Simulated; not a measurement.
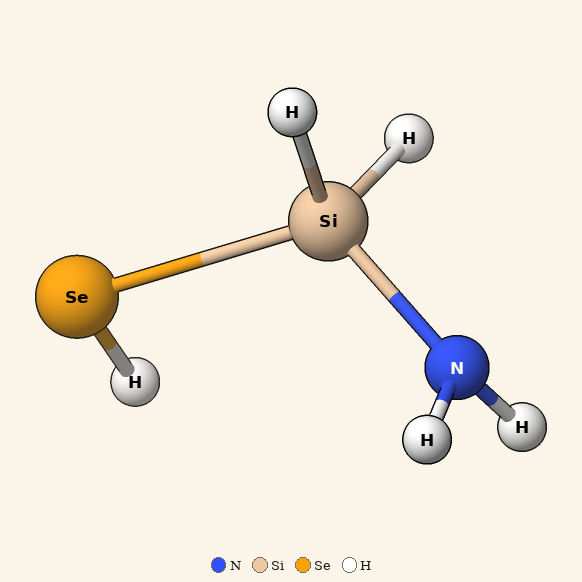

Starting geometry of the run.

The calculation was set up as follows.

```yaml
crystal:
  periodic: [false, false, false]
  atoms:
    - {symbol: N, position_ang: [-0.823512, 0.520083, -0.938195]}
    - {symbol: Si, position_ang: [0.534811, 0.369673, 0.091303]}
    - {symbol: Se, position_ang: [1.079967, -1.724875, 0.848190]}
    - {symbol: H, position_ang: [-0.862786, 0.004890, -1.803646]}
    - {symbol: H, position_ang: [-1.741164, 0.608949, -0.531845]}
    - {symbol: H, position_ang: [0.272457, 1.254011, 1.251116]}
    - {symbol: H, position_ang: [1.763787, 0.751984, -0.643684]}
    - {symbol: H, position_ang: [-0.131359, -1.841816, 1.670862]}
basis:
  gaussian: {orbitals: def2-SVP}
hamiltonian: {xc: {name: PBE}, dispersion: d3bjatm}
md: {timestep: 0.5 fs, n_steps: 20, ensemble: nvt_langevin, temperature: 300, initial_velocities: maxwell_boltzmann, friction: 0.01, seed: 995}
```

Command:

```sh
dft run in.yaml --threads 2 --pin off --events-out ev --progress --plain --max-ram 4352MiB
```

Result (its end):

```
mean field -74772.37566821 eV, -2747.8341232703 hartree, gradient 1.7e-5 eV, S^2 0.000000; 1 other end points of the search recorded, 0 dependent functions left out
the calculation of the forces begins
reference -74772.37570042 eV, -2747.8341244539 hartree; 30, 30 occupied and 59, 59 virtual orbitals, 1004 factors
md step    20: t =    10.00 fs  T =   121.1 K  F+E_penalty+E_count = -74772.54275138 eV  E_kin = 0.125271 eV  (27 SCF iters)
Total energy: -74772.54278359 eV, -2747.8402646470 hartree
Atom 0 at    -0.832527     0.567992    -0.941370 Å, force     0.444958     0.103716     0.345890 eV/Å
Atom 1 at     0.556762     0.358007     0.115530 Å, force    -0.642184     0.509168    -0.284131 eV/Å
Atom 2 at     1.080471    -1.730806     0.846490 Å, force     0.660790    -0.423278    -0.097828 eV/Å
Atom 3 at    -0.910400     0.001914    -1.777558 Å, force    -0.106184    -0.279558    -0.446687 eV/Å
Atom 4 at    -1.741794     0.635829    -0.468334 Å, force     0.154066    -0.005352    -0.070663 eV/Å
Atom 5 at     0.091578     1.249326     1.221617 Å, force     0.315905     0.079277     0.304392 eV/Å
Atom 6 at     1.884823     0.742893    -0.504948 Å, force    -0.320309     0.057321    -0.001354 eV/Å
Atom 7 at    -0.189757    -1.958759     1.528157 Å, force    -0.507042    -0.041294     0.250380 eV/Å
Dipole moment:    -0.374631    -0.010995    -0.100896 e Å
```

The calculation finished and met its thresholds.

The run behind this (8 atoms in its input) took 29 s of wall time on 2 threads of Arm Neoverse V1. The host was shared, and the program was a development build.
